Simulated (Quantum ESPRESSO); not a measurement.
# Band gap under strain: 2H-ZrCl₂ monolayer

Runs of 2H-ZrCl₂ monolayer, by LDA in Quantum ESPRESSO; each point is a run of its own.

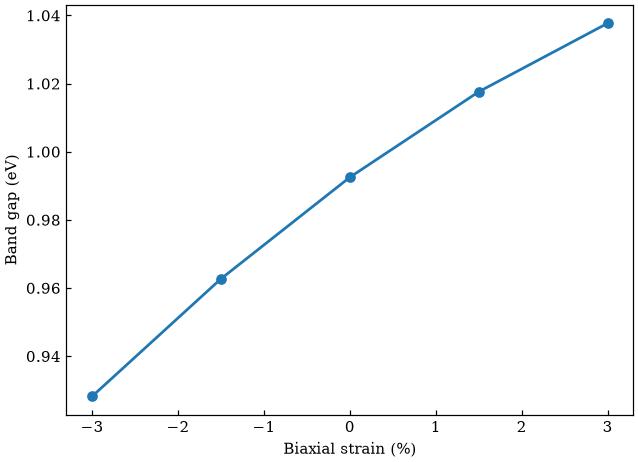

The gap is 0.99 eV in the starting cell, from which the strain counts, 0.93 eV at −3 % and 1.04 eV at +3 %. Among these cells the one at −3 % has the lowest energy, so the starting cell isn't quite the equilibrium of this functional. The gaps are taken between the mesh's k-points, so a finer mesh can make them a little smaller.

Values given without a source come from calculations.

The run (Quantum ESPRESSO, whole script of 5 runs, LDA, ZrCl2, k-mesh 12×12×1, cutoff 40 Ry) took 5 min on 2 MPI ranks of Intel Xeon Platinum 8259CL at 2.50GHz (Skylake/Cascade Lake), shared host.

[This study's Quantum ESPRESSO runs used version 7.5.]
